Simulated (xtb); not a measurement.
# Frequency calculation, with input and output: GeHOF₂

The run: frequency calculation of GeHOF₂, multiplicity 2. Method and program: GFN-FF (xtb 6.7.1 later snapshot).

The geometry was optimised with GFN-FF.

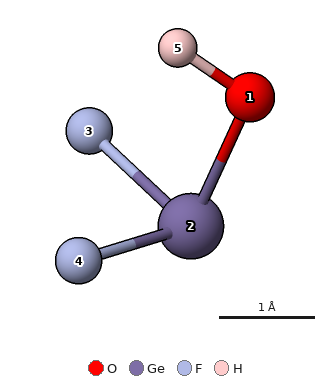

**Figure 1.** The structure (ball-and-stick view, seen at a tilt; atoms are numbered from 1 in the order of the input). Sticks mark near contacts. Bond lengths as drawn: F–Ge 1.71 Å, Ge–O 1.76 Å and H–O 0.97 Å.

Input file (coord)
```
$coord
     -0.687935898409      2.148278452997      0.252561896556  o
     -0.501457724431     -0.921317074800      1.533569441918  ge
      2.615721107184     -1.200731979587      0.757836867759  f
     -1.457092225654     -2.278102637759     -1.231062083887  f
      0.124854205054      2.112959471728     -1.391140783905  h
$end
```

File xcontrol
```
$chrg 0
$spin 1
$symmetry
   desy=0.2
$end
```

Launched with:
```bash
xtb coord --hess --gff --input xcontrol > out.txt
```

What the program printed
```
* xtb version 6.7.1
   ID    Z sym.   atoms
    1    8 o      1
    2   32 ge     2
    3    9 f      3, 4
    4    1 h      5

           -------------------------------------------------
          |                Calculation Setup                |
           -------------------------------------------------

          program call               : xtb coord --hess --gff --input xcontrol
          coordinate file            : coord
          omp threads                :                     1

          ==================== Thresholds ====================
          CN  :   150.00000
          rep :   500.00000
          disp:  2500.00000
          HB1 :   250.00000
          HB2 :   450.00000

          Pauling EN used:
          Z : 1  EN :  2.20
          Z : 8  EN :  3.44
          Z : 9  EN :  3.98
          Z :32  EN :  2.01
          electric field strengths (au): 0.000

           -------------------------------------------------
          |           Force Field Initialization            |
           -------------------------------------------------

          distances ...
          ----------------------------------------
          generating topology and atomic info file ...
          pair mat ...
          computing topology distances matrix with Floyd-Warshall algo ...
          making topology EEQ charges ...
          #fragments for EEQ constrain: 1
          ----------------------------------------
          generating topology and atomic info file ...
          pair mat ...
          computing topology distances matrix with Floyd-Warshall algo ...
          making topology EEQ charges ...
          #fragments for EEQ constrain: 1
          rings ...
          # BATM   4
          # H in HB   1

  atom   neighbors  erfCN metchar sp-hybrid imet pi  qest     coordinates
    1  o       2    1.91   0.00         3    0    0  -0.397   -0.687936    2.148278    0.252562
    2  ge      3    2.80   0.02         3    0    0   0.519   -0.501458   -0.921317    1.533569
    3  f       1    0.98   0.00         0    0    0  -0.212    2.615721   -1.200732    0.757837
    4  f       1    0.98   0.00         0    0    0  -0.212   -1.457092   -2.278103   -1.231062
    5  h       1    0.99   0.01         0    0    0   0.303    0.124854    2.112959   -1.391141

          #atoms :   5
          #bonds :   4
          #angl  :   4
          #tors  :   2
          #nmol  :   1
          #optfrag :   1
           -------------------------------------------------
          |                   G F N - F F                   |
          |          A general generic force-field          |
          |                  Version 1.0.3                  |
           -------------------------------------------------
          Number of HB bonds (bound hydrogen)     1
          Number of HB bonds (unbound hydrogen)   2
          Number of XB bonds                      0

 E+G (total)                   0 d,  0 h,  0 min,  0.000 sec
 distance/D3 list               ...        0 min,  0.000 sec (  1.113%)
 non bonded repulsion           ...        0 min,  0.000 sec (  3.984%)
 dCN                            ...        0 min,  0.000 sec ( 10.417%)
 EEQ energy and q               ...        0 min,  0.000 sec ( 10.896%)
 D3                             ...        0 min,  0.000 sec ( 10.020%)
 EEQ gradient                   ...        0 min,  0.000 sec (  2.940%)
 bonds                          ...        0 min,  0.000 sec (  9.484%)
 bend and torsion               ...        0 min,  0.000 sec (  8.870%)
 bonded ATM                     ...        0 min,  0.000 sec (  2.610%)
 HB/XB (incl list setup)        ...        0 min,  0.000 sec ( 29.069%)

         :::::::::::::::::::::::::::::::::::::::::::::::::::::
         ::                     SUMMARY                     ::
Molecule has the following symmetry elements: (sigma)
It seems to be the Cs point group
         :::::::::::::::::::::::::::::::::::::::::::::::::::::
         :: total energy              -0.435220047946 Eh    ::
         :: gradient norm              0.000043299071 Eh/a0 ::
         ::.................................................::
         :: bond energy               -0.350567299885 Eh    ::
         :: angle energy               0.000823773744 Eh    ::
         :: torsion energy             0.000181906385 Eh    ::
         :: repulsion energy           0.035063983910 Eh    ::
         :: electrostat energy        -0.119445182228 Eh    ::
         :: dispersion energy         -0.001235215215 Eh    ::
         :: HB energy                 -0.000000000657 Eh    ::
         :: XB energy                  0.000000000000 Eh    ::
         :: bonded atm energy         -0.000042013999 Eh    ::
         :: external energy            0.000000000000 Eh    ::
         :: add. restraining           0.000000000000 Eh    ::
         :: total charge              -0.000000000000 e     ::
         :::::::::::::::::::::::::::::::::::::::::::::::::::::

           -------------------------------------------------
          |                Numerical Hessian                |
           -------------------------------------------------
step length          :   0.00500
SCC accuracy         :   0.30000
Hessian scale factor :   1.00000
frozen atoms in %    :   0.00000    0
RMS gradient         :   0.00004
estimated CPU  time      0.00 min

writing file <hessian>, containing the non-mass-weighted Hessian matrix in atomic units (Eₕ/Bohr²).

 projected vibrational frequencies (cm⁻¹)
eigval :       -0.00    -0.00    -0.00     0.00     0.00     0.00
eigval :      198.77   237.51   253.25   301.84   567.48   615.88
eigval :      622.50   907.61  3668.69
           -------------------------------------------------
          |                Property Printout                |
           -------------------------------------------------

molecular dipole:
                 x           y           z       tot (Debye)
 q only:       -0.226       0.161       0.375       1.186
           -------------------------------------------------
          |               Frequency Printout                |
           -------------------------------------------------
 projected vibrational frequencies (cm⁻¹)
eigval :       -0.00    -0.00    -0.00     0.00     0.00     0.00
eigval :      198.77   237.51   253.25   301.84   567.48   615.88
eigval :      622.50   907.61  3668.69
 reduced masses (amu)
    1:     15.37    2:     30.43    3:     19.42    4:     11.59    5:     29.29    6:     12.55
    7:      2.10    8:     12.64    9:     13.04   10:      1.89   11:      6.42   12:     22.56
   13:     22.12   14:      1.21   15:      1.07
 IR intensities (km·mol⁻¹)
    1:      0.38    2:      0.05    3:      0.16    4:      0.11    5:      0.12    6:      0.51
    7:     21.63    8:      4.68    9:      6.09   10:     66.66   11:      1.15   12:      0.07
   13:      0.53   14:     91.55   15:     11.33
 Raman intensities (Ä⁴*amu⁻¹)
    1:      0.00    2:      0.00    3:      0.00    4:      0.00    5:      0.00    6:      0.00
    7:      0.00    8:      0.00    9:      0.00   10:      0.00   11:      0.00   12:      0.00
   13:      0.00   14:      0.00   15:      0.00
 output can be read by thermo (or use thermo option).
 writing <g98.out> molden fake output.
 recommended (thermochemical) frequency scaling factor: 1.0
           -------------------------------------------------
          |             Thermodynamic Functions             |
           -------------------------------------------------

cs  symmetry found (for desy threshold:  0.20E+00) used in thermo

          ...................................................
          :                      SETUP                      :
          :.................................................:
          :  # frequencies                           9      :
          :  # imaginary freq.                       0      :
          :  linear?                             false      :
          :  only rotor calc.                    false      :
          :  symmetry                               cs      :
          :  rotational number                       1      :
          :  scaling factor                  1.0300000      :
          :  rotor cutoff                   50.0000000 cm⁻¹ :
          :  imag. cutoff                  -20.0000000 cm⁻¹ :
          :.................................................:

    mode    ω/cm⁻¹     T·S(HO)/kcal·mol⁻¹    T·S(FR)/kcal·mol⁻¹   T·S(vib)
   ------------------------------------------------------------------------
       1    204.73    -0.62319 ( 99.65%)    -0.63869 (  0.35%)    -0.62324
       2    244.64    -0.52740 ( 99.83%)    -0.58598 (  0.17%)    -0.52750
       3    260.85    -0.49376 ( 99.87%)    -0.56698 (  0.13%)    -0.49386
   ------------------------------------------------------------------------

   temp. (K)  partition function   enthalpy   heat capacity  entropy
                                   cal/mol     cal/K/mol   cal/K/mol   J/K/mol
 298.15  VIB   4.88                 1519.963     10.421      8.251
         ROT  0.704E+05              888.727      2.981     25.161
         INT  0.344E+06             2408.690     13.402     33.412
         TR   0.441E+26             1481.212      4.968     40.445
         TOT                        3889.9029    18.3700    73.8572   309.0183

       T/K    H(0)-H(T)+PV         H(T)/Eh          T*S/Eh         G(T)/Eh
   ------------------------------------------------------------------------
    298.15    0.619895E-02    0.235011E-01    0.350919E-01   -0.115909E-01
   ------------------------------------------------------------------------

         :::::::::::::::::::::::::::::::::::::::::::::::::::::
         ::                  THERMODYNAMIC                  ::
         :::::::::::::::::::::::::::::::::::::::::::::::::::::
         :: total free energy          -0.446810912916 Eh   ::
         ::.................................................::
         :: total energy               -0.435220047946 Eh   ::
         :: zero point energy           0.017302098818 Eh   ::
         :: G(RRHO) w/o ZPVE           -0.028892963789 Eh   ::
         :: G(RRHO) contrib.           -0.011590864971 Eh   ::
         :::::::::::::::::::::::::::::::::::::::::::::::::::::

           -------------------------------------------------
          | TOTAL ENERGY               -0.435220047946 Eh   |
          | TOTAL ENTHALPY             -0.411718994344 Eh   |
          | TOTAL FREE ENERGY          -0.446810912916 Eh   |
          | GRADIENT NORM               0.000043299071 Eh/α |
           -------------------------------------------------
########################################################################
[WARNING] Runtime exception occurred
-1- gfnff_setup: Could not read topology file.
########################################################################

------------------------------------------------------------------------
------------------------------------------------------------------------
 total:
 *  cpu-time:     0 d,  0 h,  0 min,  0.006 sec
 * ratio c/w:     1.000 speedup
 SCF:
 *  cpu-time:     0 d,  0 h,  0 min,  0.000 sec
 * ratio c/w:     1.001 speedup
 analytical hessian:
 *  cpu-time:     0 d,  0 h,  0 min,  0.002 sec
 * ratio c/w:     1.001 speedup
```

File vibspectrum
```
$vibrational spectrum
#  mode     symmetry     wave number   IR intensity    selection rules
#                         cm**(-1)      (km*mol⁻¹)        IR
     1                      -0.00         0.00000          -
     2                      -0.00         0.00000          -
     3                      -0.00         0.00000          -
     4                       0.00         0.00000          -
     5                       0.00         0.00000          -
     6                       0.00         0.00000          -
     7        a            198.77        21.63276         YES
     8        a            237.51         4.68493         YES
     9        a            253.25         6.08638         YES
    10        a            301.84        66.66109         YES
    11        a            567.48         1.15087         YES
    12        a            615.88         0.07362         YES
    13        a            622.50         0.53416         YES
    14        a            907.61        91.54872         YES
    15        a           3668.69        11.32843         YES
$end
```

Standard error
```
normal termination of xtb
```

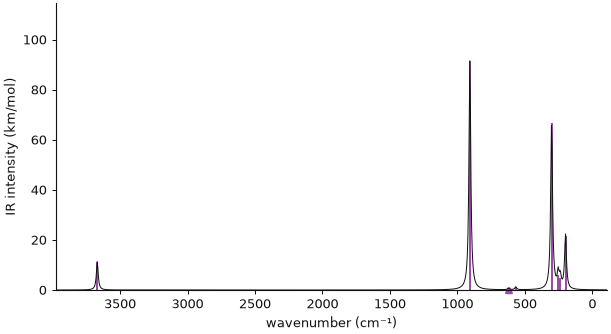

**Figure 2.** Harmonic infrared spectrum, unscaled: sticks (degenerate modes added up, dark ones marked on the axis) with a Lorentzian envelope of 16 cm⁻¹ full width, scaled to the tallest stick. 9 modes from 199 to 3669 cm⁻¹, none imaginary. The strongest line is at 908 cm⁻¹ (92 km/mol). All modes, in cm⁻¹ (km/mol): 199 (22), 238 (4.7), 253 (6.1), 302 (67), 567 (1.2), 616 (0.1), 622 (0.5), 908 (92), 3669 (11.3).

Key numbers

- outcome: converged
- total energy: −0.435220 hartree
- dispersion energy: −0.001235 hartree
- zero-point energy: 0.017302 hartree
- dipole moment: 1.19 D
- wavenumbers, lowest and highest: 199 and 3669 cm⁻¹
- hardware: 1 thread of Arm Neoverse N1, 54 GiB of memory available, shared host
- peak memory: 0.074 GiB

Remarks

Settings chosen away from the usual ones: method = gfn-ff; task = frequencies; x = {"symmetry_threshold": 0.2}; geo = {"prev": 1}; partner = base.
